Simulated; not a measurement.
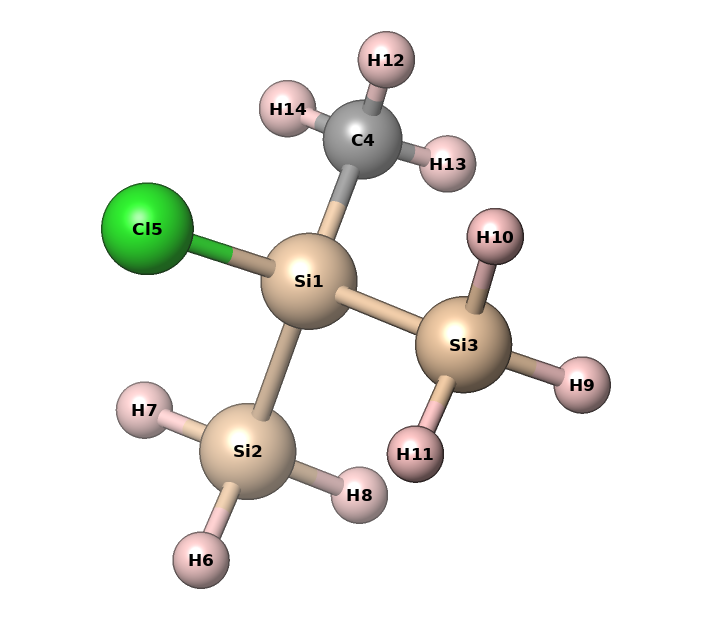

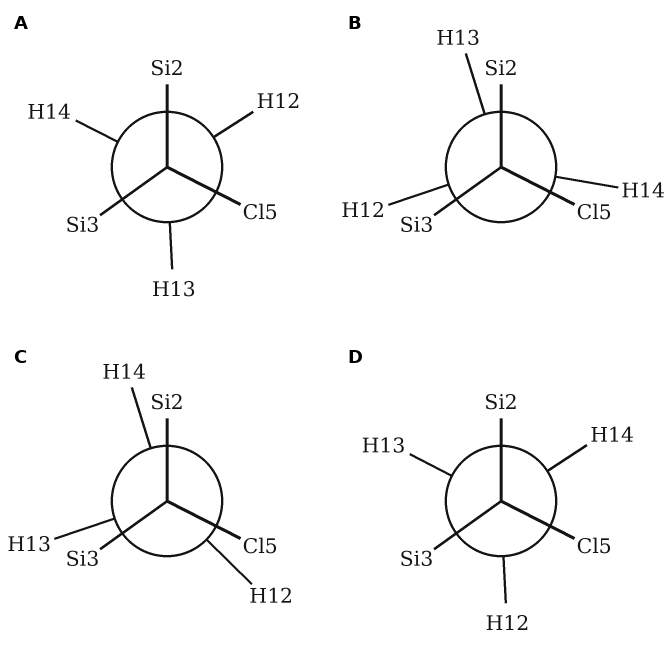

Depth is shown by fading: the farther an atom, the more it takes the colour of the background. Bonds that would overlap in a projection are set slightly apart. Computed geometry: PBE0-D4/def2-TZVP optimisation.

### Which Newman projection shows the view along Si1–C4, with Si1 in front?

D. The torsion angle Cl5–Si1–C4–H12 is 60°, synclinal (gauche).

Time and hardware: the PBE0-D4/def2-TZVP relaxation behind this took 14 s of wall time on one NVIDIA H100 GPU, with 4 threads of AMD EPYC 7R13. Shared host and GPU; development build.
